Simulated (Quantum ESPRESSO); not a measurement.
**Run report: Zr₂FeN₂, fields calculation (part 1 of 2)**

The run: fields calculation of Zr₂FeN₂ (5 atoms in the cell). Method and program: Kohn-Sham DFT of a periodic cell, PBE, DFT+U, GBRV 1.5 PBE (Quantum ESPRESSO 7.5).

The structure was made by swapping elements on the sites of another compound; it need not be a known phase. The run did not end well.

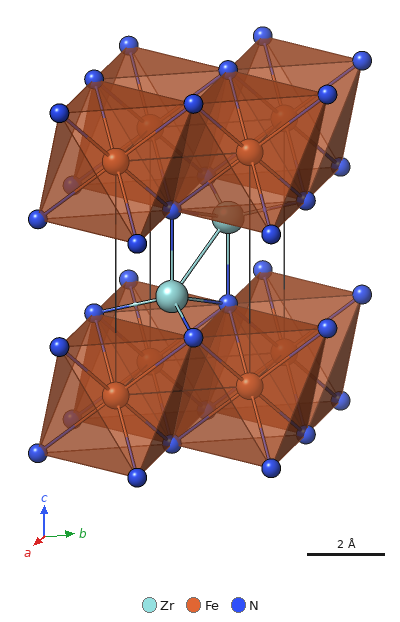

Figure 1. The structure as given in the input (polyhedral view of the cell of the calculation, seen slightly off an axis; polyhedra are completed across the faces of the cell). An atom can appear more than once, as a periodic image.

**Input file**
```
&CONTROL
  calculation = 'scf'
  prefix = 'pwscf'
  outdir = './tmp'
  pseudo_dir = './pseudo'
  tprnfor = .true.
  tstress = .true.
  disk_io = 'low'
/
&SYSTEM
  ibrav = 0
  nat = 5
  ntyp = 3
  ecutwfc = 45
  ecutrho = 360
  nbnd = 37
  occupations = 'smearing'
  smearing = 'gaussian'
  degauss = 0.00367493
  nspin = 2
  starting_magnetization(1) = 0
  starting_magnetization(2) = 0.1875
  starting_magnetization(3) = 0
  nosym = .true.
/
&ELECTRONS
  conv_thr = 1d-09
  electron_maxstep = 120
  mixing_beta = 0.3
  mixing_ndim = 4
  diagonalization = 'cg'
/
ATOMIC_SPECIES
Zr    91.2240 zr_pbe_v1.uspp.F.UPF
Fe    55.8450 fe_pbe_v1.5.uspp.F.UPF
N     14.0070 n_pbe_v1.2.uspp.F.UPF
CELL_PARAMETERS angstrom
   3.6597719800    0.0000000000    0.0000000000
  -1.8298859900    3.1694555000    0.0000000000
   0.0000000000    0.0000000000    6.3572694200
ATOMIC_POSITIONS angstrom
Zr    -0.0000000183    2.1129703439    4.0578450708
Zr     1.8298860083    1.0564851561    2.2994243492
Fe     0.0000000000    0.0000000000    0.0000000000
N     -0.0000000183    2.1129703439    1.7062911759
N      1.8298860083    1.0564851561    4.6509782441
K_POINTS automatic
7 7 3 0 0 0
HUBBARD {ortho-atomic}
U Zr-4d 7.0
U Fe-3d 3.0
```

Launched with:
```bash
OMP_NUM_THREADS=1 pw.x -in pw.in > pw.out
```

**What the program printed**
```
This program is part of the open-source Quantum ESPRESSO suite
     for quantum simulation of materials; please cite
         "P. Giannozzi et al., J. Phys.:Condens. Matter 21 395502 (2009);
         "P. Giannozzi et al., J. Phys.:Condens. Matter 29 465901 (2017);
         "P. Giannozzi et al., J. Chem. Phys. 152 154105 (2020);
          URL
     in publications or presentations arising from this work. More details at

     G-vector sticks info
     --------------------
     sticks:   dense  smooth     PW     G-vecs:    dense   smooth      PW
     Sum        1189     595    187                57277    20361    3563

     Using Slab Decomposition

     bravais-lattice index     =            0
     lattice parameter (alat)  =       6.9160  a.u.
     unit-cell volume          =     497.6293 (a.u.)^3
     number of atoms/cell      =            5
     number of atomic types    =            3
     number of electrons       =        50.00
     number of Kohn-Sham states=           37
     kinetic-energy cutoff     =      45.0000  Ry
     charge density cutoff     =     360.0000  Ry
     scf convergence threshold =      1.0E-09
     mixing beta               =       0.3000
     number of iterations used =            4  plain     mixing
     Exchange-correlation= SLA  PW   PBE  PBE
                           (   1   4   3   4   0   0   0)
     Hubbard projectors: ortho-atomic
     Hubbard parameters of DFT+U (Dudarev formulation) in eV:
     U(Zr-4d) =  7.0000
     U(Fe-3d) =  3.0000

     Internal variables: lda_plus_u =T, lda_plus_u_kind = 0

     Internal variables: orbital_resolved =F, hub_pot_fix =F, apply_U = F

     celldm(1)=   6.915967  celldm(2)=   0.000000  celldm(3)=   0.000000
     celldm(4)=   0.000000  celldm(5)=   0.000000  celldm(6)=   0.000000

     crystal axes: (cart. coord. in units of alat)
               a(1) = (   1.000000   0.000000   0.000000 )
               a(2) = (  -0.500000   0.866025   0.000000 )
               a(3) = (   0.000000   0.000000   1.737067 )

     reciprocal axes: (cart. coord. in units 2 pi/alat)
               b(1) = (  1.000000  0.577350 -0.000000 )
               b(2) = (  0.000000  1.154701  0.000000 )
               b(3) = (  0.000000 -0.000000  0.575683 )

     PseudoPot. # 1 for Zr read from file:
     zr_pbe_v1.uspp.F.UPF
     Pseudo is Ultrasoft + core correction, Zval = 12.0
     Generated by new atomic code, or converted to UPF format
     Using radial grid of  887 points,  6 beta functions with:
                l(1) =   0
                l(2) =   0
                l(3) =   1
                l(4) =   1
                l(5) =   2
                l(6) =   2
     Q(r) pseudized with  6 coefficients,  rinner =    1.200   1.200   1.200
                                                       1.200   1.200

     PseudoPot. # 2 for Fe read from file:
     fe_pbe_v1.5.uspp.F.UPF
     Pseudo is Ultrasoft + core correction, Zval = 16.0
     Generated by new atomic code, or converted to UPF format
     Using radial grid of  861 points,  6 beta functions with:
                l(1) =   0
                l(2) =   0
                l(3) =   1
                l(4) =   1
                l(5) =   2
                l(6) =   2
     Q(r) pseudized with  8 coefficients,  rinner =    1.000   1.000   1.000
                                                       1.000   1.000

     PseudoPot. # 3 for N  read from file:
     n_pbe_v1.2.uspp.F.UPF
     Pseudo is Ultrasoft + core correction, Zval =  5.0
     Generated by new atomic code, or converted to UPF format
     Using radial grid of  729 points,  4 beta functions with:
                l(1) =   0
                l(2) =   0
                l(3) =   1
                l(4) =   1
     Q(r) pseudized with  8 coefficients,  rinner =    0.900   0.900   0.900

     atomic species   valence    mass     pseudopotential
     Zr               12.00    91.22400     Zr( 1.00)
     Fe               16.00    55.84500     Fe( 1.00)
     N                 5.00    14.00700     N ( 1.00)

     Starting magnetic structure
     atomic species   magnetization
     Zr              0.000
     Fe              0.188
     N               0.000

     No symmetry found

   Cartesian axes

     site n.     atom                  positions (alat units)
         1        Zr     tau(   1) = (  -0.0000000   0.5773503   1.1087699  )
         2        Zr     tau(   2) = (   0.5000000   0.2886751   0.6282972  )
         3        Fe     tau(   3) = (   0.0000000   0.0000000   0.0000000  )
         4        N      tau(   4) = (  -0.0000000   0.5773503   0.4662288  )
         5        N      tau(   5) = (   0.5000000   0.2886751   1.2708383  )

     number of k points=    74  Gaussian smearing, width (Ry)=  0.0037
                       cart. coord. in units 2pi/alat
        k(    1) = (   0.0000000   0.0000000   0.0000000), wk =   0.0068027
        k(    2) = (   0.0000000   0.0000000   0.1918943), wk =   0.0136054
        k(    3) = (   0.0000000   0.1649572   0.0000000), wk =   0.0136054
        k(    4) = (   0.0000000   0.1649572   0.1918943), wk =   0.0136054
        k(    5) = (   0.0000000   0.1649572  -0.1918943), wk =   0.0136054
        k(    6) = (   0.0000000   0.3299144   0.0000000), wk =   0.0136054
        k(    7) = (   0.0000000   0.3299144   0.1918943), wk =   0.0136054
        k(    8) = (   0.0000000   0.3299144  -0.1918943), wk =   0.0136054
        k(    9) = (   0.0000000   0.4948717   0.0000000), wk =   0.0136054
        k(   10) = (   0.0000000   0.4948717   0.1918943), wk =   0.0136054
        k(   11) = (   0.0000000   0.4948717  -0.1918943), wk =   0.0136054
        k(   12) = (   0.1428571   0.0824786   0.0000000), wk =   0.0136054
        k(   13) = (   0.1428571   0.0824786   0.1918943), wk =   0.0136054
        k(   14) = (   0.1428571   0.0824786  -0.1918943), wk =   0.0136054
        k(   15) = (   0.1428571   0.2474358   0.0000000), wk =   0.0136054
        k(   16) = (   0.1428571   0.2474358   0.1918943), wk =   0.0136054
        k(   17) = (   0.1428571   0.2474358  -0.1918943), wk =   0.0136054
        k(   18) = (   0.1428571   0.4123931   0.0000000), wk =   0.0136054
        k(   19) = (   0.1428571   0.4123931   0.1918943), wk =   0.0136054
        k(   20) = (   0.1428571   0.4123931  -0.1918943), wk =   0.0136054
        k(   21) = (   0.1428571   0.5773503   0.0000000), wk =   0.0136054
        k(   22) = (   0.1428571   0.5773503   0.1918943), wk =   0.0136054
        k(   23) = (   0.1428571   0.5773503  -0.1918943), wk =   0.0136054
        k(   24) = (   0.1428571  -0.4123931   0.0000000), wk =   0.0136054
        k(   25) = (   0.1428571  -0.4123931   0.1918943), wk =   0.0136054
        k(   26) = (   0.1428571  -0.4123931  -0.1918943), wk =   0.0136054
        k(   27) = (   0.1428571  -0.2474358   0.0000000), wk =   0.0136054
        k(   28) = (   0.1428571  -0.2474358   0.1918943), wk =   0.0136054
        k(   29) = (   0.1428571  -0.2474358  -0.1918943), wk =   0.0136054
        k(   30) = (   0.1428571  -0.0824786   0.0000000), wk =   0.0136054
        k(   31) = (   0.1428571  -0.0824786   0.1918943), wk =   0.0136054
        k(   32) = (   0.1428571  -0.0824786  -0.1918943), wk =   0.0136054
        k(   33) = (   0.2857143   0.1649572   0.0000000), wk =   0.0136054
        k(   34) = (   0.2857143   0.1649572   0.1918943), wk =   0.0136054
        k(   35) = (   0.2857143   0.1649572  -0.1918943), wk =   0.0136054
        k(   36) = (   0.2857143   0.3299144   0.0000000), wk =   0.0136054
        k(   37) = (   0.2857143   0.3299144   0.1918943), wk =   0.0136054
        k(   38) = (   0.2857143   0.3299144  -0.1918943), wk =   0.0136054
        k(   39) = (   0.2857143   0.4948717   0.0000000), wk =   0.0136054
        k(   40) = (   0.2857143   0.4948717   0.1918943), wk =   0.0136054
        k(   41) = (   0.2857143   0.4948717  -0.1918943), wk =   0.0136054
        k(   42) = (   0.2857143   0.6598289   0.0000000), wk =   0.0136054
        k(   43) = (   0.2857143   0.6598289   0.1918943), wk =   0.0136054
        k(   44) = (   0.2857143   0.6598289  -0.1918943), wk =   0.0136054
        k(   45) = (   0.2857143  -0.3299144   0.0000000), wk =   0.0136054
        k(   46) = (   0.2857143  -0.3299144   0.1918943), wk =   0.0136054
        k(   47) = (   0.2857143  -0.3299144  -0.1918943), wk =   0.0136054
        k(   48) = (   0.2857143  -0.1649572   0.0000000), wk =   0.0136054
        k(   49) = (   0.2857143  -0.1649572   0.1918943), wk =   0.0136054
        k(   50) = (   0.2857143  -0.1649572  -0.1918943), wk =   0.0136054
        k(   51) = (   0.2857143  -0.0000000   0.0000000), wk =   0.0136054
        k(   52) = (   0.2857143  -0.0000000   0.1918943), wk =   0.0136054
        k(   53) = (   0.2857143  -0.0000000  -0.1918943), wk =   0.0136054
        k(   54) = (   0.4285714   0.2474358   0.0000000), wk =   0.0136054
        k(   55) = (   0.4285714   0.2474358   0.1918943), wk =   0.0136054
        k(   56) = (   0.4285714   0.2474358  -0.1918943), wk =   0.0136054
        k(   57) = (   0.4285714   0.4123931   0.0000000), wk =   0.0136054
        k(   58) = (   0.4285714   0.4123931   0.1918943), wk =   0.0136054
        k(   59) = (   0.4285714   0.4123931  -0.1918943), wk =   0.0136054
        k(   60) = (   0.4285714   0.5773503   0.0000000), wk =   0.0136054
        k(   61) = (   0.4285714   0.5773503   0.1918943), wk =   0.0136054
        k(   62) = (   0.4285714   0.5773503  -0.1918943), wk =   0.0136054
        k(   63) = (   0.4285714   0.7423075   0.0000000), wk =   0.0136054
        k(   64) = (   0.4285714   0.7423075   0.1918943), wk =   0.0136054
        k(   65) = (   0.4285714   0.7423075  -0.1918943), wk =   0.0136054
        k(   66) = (   0.4285714  -0.2474358   0.0000000), wk =   0.0136054
        k(   67) = (   0.4285714  -0.2474358   0.1918943), wk =   0.0136054
        k(   68) = (   0.4285714  -0.2474358  -0.1918943), wk =   0.0136054
        k(   69) = (   0.4285714  -0.0824786   0.0000000), wk =   0.0136054
        k(   70) = (   0.4285714  -0.0824786   0.1918943), wk =   0.0136054
        k(   71) = (   0.4285714  -0.0824786  -0.1918943), wk =   0.0136054
        k(   72) = (   0.4285714   0.0824786   0.0000000), wk =   0.0136054
        k(   73) = (   0.4285714   0.0824786   0.1918943), wk =   0.0136054
        k(   74) = (   0.4285714   0.0824786  -0.1918943), wk =   0.0136054

     Dense  grid:    57277 G-vectors     FFT dimensions: (  45,  45,  75)

     Smooth grid:    20361 G-vectors     FFT dimensions: (  30,  30,  54)

     Check: negative core charge=   -0.000005
     Generating pointlists ...
     new r_m :   0.2474 (alat units)  1.7107 (a.u.) for type    1
     new r_m :   0.3061 (alat units)  2.1171 (a.u.) for type    2
     new r_m :   0.2474 (alat units)  1.7107 (a.u.) for type    3

     Initial potential from superposition of free atoms

     starting charge      48.9957, renormalised to      50.0000

     negative rho (up, down):  6.127E-02 6.128E-02

     STARTING HUBBARD OCCUPATIONS:

     =================== HUBBARD OCCUPATIONS ===================
     ------------------------ ATOM    1 ------------------------
     Tr[ns(  1)] (up, down, total) =   1.00000  1.00000  2.00000
     Atomic magnetic moment for atom   1 =   0.00000
     SPIN  1
     eigenvalues:
       0.200  0.200  0.200  0.200  0.200
     eigenvectors (columns):
       1.000  0.000  0.000  0.000  0.000
       0.000  1.000  0.000  0.000  0.000
       0.000  0.000  1.000  0.000  0.000
       0.000  0.000  0.000  1.000  0.000
       0.000  0.000  0.000  0.000  1.000
     occupation matrix ns (before diag.):
       0.200  0.000  0.000  0.000  0.000
       0.000  0.200  0.000  0.000  0.000
       0.000  0.000  0.200  0.000  0.000
       0.000  0.000  0.000  0.200  0.000
       0.000  0.000  0.000  0.000  0.200
     SPIN  2
     eigenvalues:
       0.200  0.200  0.200  0.200  0.200
     eigenvectors (columns):
       1.000  0.000  0.000  0.000  0.000
       0.000  1.000  0.000  0.000  0.000
       0.000  0.000  1.000  0.000  0.000
       0.000  0.000  0.000  1.000  0.000
       0.000  0.000  0.000  0.000  1.000
     occupation matrix ns (before diag.):
       0.200  0.000  0.000  0.000  0.000
       0.000  0.200  0.000  0.000  0.000
       0.000  0.000  0.200  0.000  0.000
       0.000  0.000  0.000  0.200  0.000
       0.000  0.000  0.000  0.000  0.200
     ------------------------ ATOM    2 ------------------------
     Tr[ns(  2)] (up, down, total) =   1.00000  1.00000  2.00000
     Atomic magnetic moment for atom   2 =   0.00000
     SPIN  1
     eigenvalues:
       0.200  0.200  0.200  0.200  0.200
     eigenvectors (columns):
       1.000  0.000  0.000  0.000  0.000
       0.000  1.000  0.000  0.000  0.000
       0.000  0.000  1.000  0.000  0.000
       0.000  0.000  0.000  1.000  0.000
       0.000  0.000  0.000  0.000  1.000
     occupation matrix ns (before diag.):
       0.200  0.000  0.000  0.000  0.000
       0.000  0.200  0.000  0.000  0.000
       0.000  0.000  0.200  0.000  0.000
       0.000  0.000  0.000  0.200  0.000
       0.000  0.000  0.000  0.000  0.200
     SPIN  2
     eigenvalues:
       0.200  0.200  0.200  0.200  0.200
     eigenvectors (columns):
       1.000  0.000  0.000  0.000  0.000
       0.000  1.000  0.000  0.000  0.000
       0.000  0.000  1.000  0.000  0.000
       0.000  0.000  0.000  1.000  0.000
       0.000  0.000  0.000  0.000  1.000
     occupation matrix ns (before diag.):
       0.200  0.000  0.000  0.000  0.000
       0.000  0.200  0.000  0.000  0.000
       0.000  0.000  0.200  0.000  0.000
       0.000  0.000  0.000  0.200  0.000
       0.000  0.000  0.000  0.000  0.200
     ------------------------ ATOM    3 ------------------------
```

Cost: the Quantum ESPRESSO run behind this (5 atoms in its input) was stopped at its time limit after 25 min of wall time on one thread of Intel Xeon Platinum 8488C (Sapphire Rapids). The host was shared, so the time is rough.
